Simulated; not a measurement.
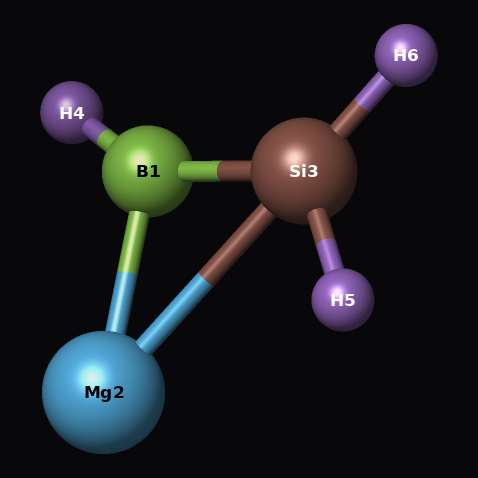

The geometry was computed by an optimisation with PBE0-D4/def2-TZVP. No frequency run is at hand to confirm it as a minimum.

What are the angles Mg2–B1–Si3, Mg2–B1–H4, Si3–B1–H4, B1–Mg2–Si3, B1–Si3–Mg2, B1–Si3–H5, B1–Si3–H6, Mg2–Si3–H5, Mg2–Si3–H6, H5–Si3–H6?

```csv
angle,degrees
Mg2–B1–Si3,90.8
Mg2–B1–H4,119.2
Si3–B1–H4,150.0
B1–Mg2–Si3,39.4
B1–Si3–Mg2,49.9
B1–Si3–H5,120.0
B1–Si3–H6,129.2
Mg2–Si3–H5,70.1
Mg2–Si3–H6,179.1
H5–Si3–H6,110.8
```

Run time: the PBE0-D4/def2-TZVP run behind this (6 atoms in its input) needed 30 s on 2 threads of Arm Neoverse V1. The host was shared, and the program was a development build.
